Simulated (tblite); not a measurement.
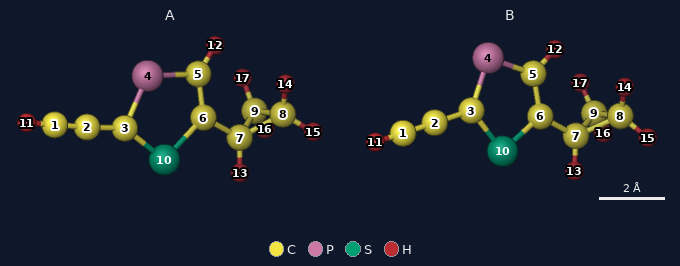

Two geometries of C₈H₇PS, drawn at one scale. One is the start of a relaxation, the other its converged end. A ball-and-stick model, seen at a tilt.

The calculation used GFN2-xTB geometry optimisation, gas phase in tblite. 

Q: Which geometry has the lower energy?

A: Structure B is the relaxed one. The atom that moves furthest after the best rigid fit is H11 (0.69 Å). Largest moves by element: H 0.69 Å, C 0.59 Å, P 0.56 Å, S 0.27 Å. Some distances before and after: C6–S10 1.921 → 1.730 Å, P4–C5 1.868 → 1.760 Å, C3–P4 1.811 → 1.725 Å, C8–C9 1.540 → 1.491 Å. Among the angles between lasting bonds that change: C2–C3–S10 148.3° → 118.2°, C3–P4–C5 118.1° → 92.9°, P4–C5–C6 97.9° → 119.0°. After 53 geometry steps the energy has fallen by 262.7 kJ/mol.
